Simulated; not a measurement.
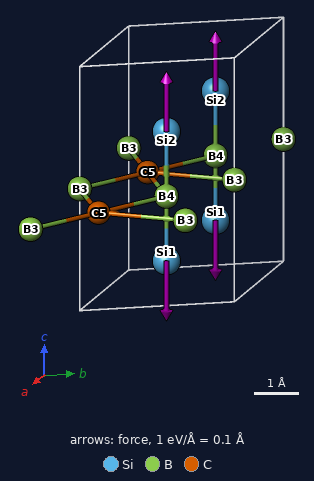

Starting geometry of a crystal of Si2B2C (a generated structure, set up in P-6m2) (coarse preliminary run) with the computed forces as purple arrows. Style: ball-and-stick. Shown: the cell of the calculation, repeated 2 × 1 × 1 with one cell outlined, slightly off an axis.

Computed with DFT PBE, scalar-relativistic, plane waves, PAW. (plane-wave cutoff 420 eV; k-point mesh 6 × 6 × 4; occupations gaussian; smearing width 0.1 eV; no spin polarisation; cell and atoms relaxed; force threshold 0.04 eV/Å; at most 70 steps)

Is this structure relaxed? If not, where do the atoms go?

It isn't relaxed: the largest force vector, on Si atoms, is 14.64 eV/Å. The atoms end up moving mostly along the starting forces (cosine between the two patterns 1.00). After 14 accepted moves (17 points after the start) the energy has fallen by 7.407 eV per cell of the calculation. The largest force component goes from 15 to 0.013 eV/Å. The pressure goes from 25.48 to 0.07 GPa. The line search rejected the trial step at point 10 of the run, counted from 0. The SCF was repeated twice at an unchanged geometry on a basis and grid sized afresh for the cell, which shifted the energy by 0.188 eV per cell of the calculation at most. The largest moves relative to the cell, 0.71 Å, are those of Si1 and Si2. Si2 goes along +c. B and C stay in place. The volume changes by −9.5 %, with a = b 3.653 → 2.907 Å (−20.4 %), c 5.848 → 8.362 Å (+43.0 %). Near-neighbour distances that change, for instance: Si1–Si2 3.102 → 5.852 Å, Si1–B4 1.551 → 2.926 Å, Si1–C5 2.618 → 3.373 Å, Si1–B3 2.618 → 3.373 Å. New near contacts form: B3–B4 (2.11 → 1.68 Å). Near contacts open: Si1–B4 (1.55 → 2.93 Å), Si2–B4 (1.55 → 2.93 Å). The space group stays P-6m2 (No. 187). Cost: 51 s on 1 thread of Arm Neoverse V1, on a shared host, peak memory 0.34 GiB.
